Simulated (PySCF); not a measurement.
**C₃H₁₃OPSi₃: density, localisation and related maps**

Input file:

```
{"job": {"kind": "nmr", "xc": "PBE0", "basis": "pcSseg-1"}, "charge": 0, "multiplicity": 1}
O     -1.531763     2.349076    -0.878183
C     -2.345715     1.507432    -0.592361
Si    -1.927430    -0.093566     0.378285
C     -0.040952    -0.282775     0.405249
C      0.592029    -0.384748    -0.991727
Si     0.262075    -2.006286    -1.928716
Si     0.813268     1.149999     1.358027
P      2.956400     0.499807     1.554267
H     -3.403400     1.659558    -0.901527
H     -2.640158    -1.186478    -0.290578
H     -2.480058     0.089176     1.724543
H      0.185119    -1.207813     0.949749
H      1.679297    -0.284438    -0.888919
H      0.269606     0.467430    -1.593395
H      1.145305    -2.067388    -3.093890
H     -1.132998    -2.072806    -2.373563
H      0.534424    -3.138267    -1.038258
H      0.819750     2.404894     0.611559
H      0.159726     1.349948     2.662453
H      3.329801     1.572555     2.341113
H      2.746754    -0.308367     2.657956
```

Launched as:

```sh
OMP_NUM_THREADS=1 python probes_run.py task.json out
```

Geometry: GFN2-xTB.

Method: PBE0/pcSseg-1, SCF density, gas phase, non-relativistic in PySCF 2.14.0.

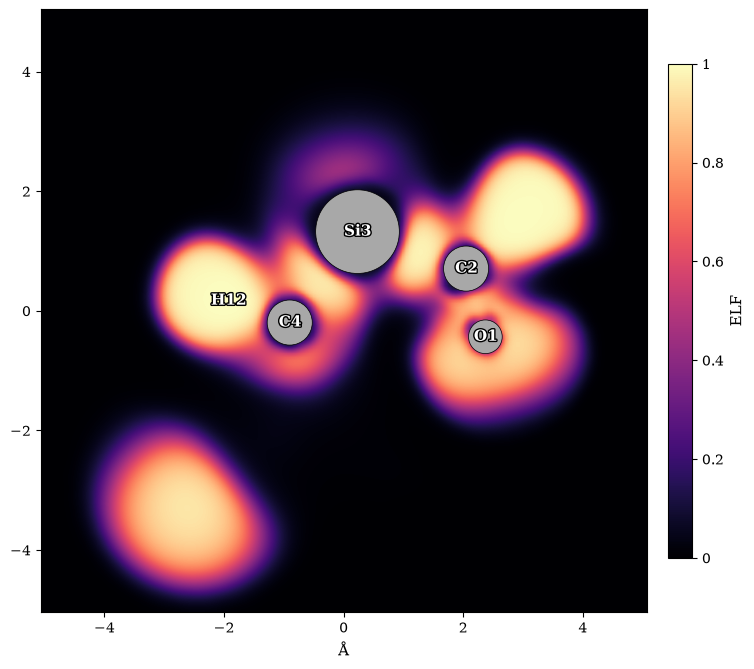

Figure 1. Electron localisation function on the plane of atoms Si3, C4 and H12. Grey discs cover the atomic cores.

> Describe what can be read from this map.

Atoms in the plane: O, C, Si and H. C–O (1.21 Å): the ELF peaks at about 0.85 between the atoms (a short, multiple covalent bond). C–Si (1.90 Å): the ELF peaks at about 0.95 between the atoms; a covalent bond. C–H (1.10 Å): the ELF climbs to about 1 towards the hydrogen, as it does in any bond to H (a covalent bond by its length). The ELF also peaks beside O1, away from the bonds: lone-pair regions.

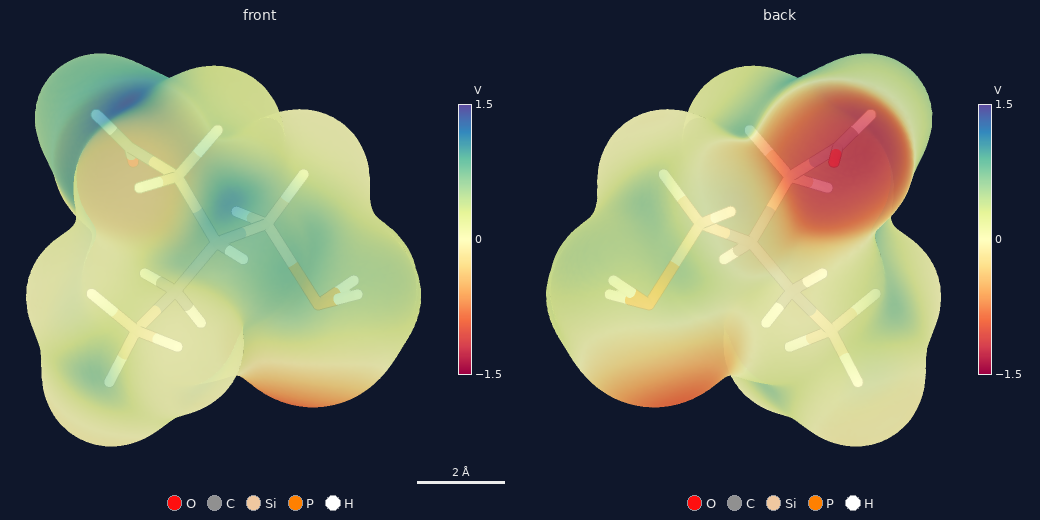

Figure 2. The electrostatic potential painted on the density surface at 0.001 e/bohr³, seen from the front and from behind; the colour scale runs from red (negative) to blue (positive).

> Where is the surface potential most negative and most positive?

The most negative region (about −1.3 V) lies over O1, the most positive (about +1.2 V) over Si3. O1 is a likely acceptor of a hydrogen bond.

> What dipole moment does the calculation give?

Its dipole moment is 2.19 D.

Run time: the PBE0/pcSseg-1 NMR shielding run behind this (21 atoms in its input) needed 3 min of wall time on one thread of Intel Xeon at 2.5 GHz, with a peak memory of 1.1 GiB. The host was shared with other jobs, which can slow a run.
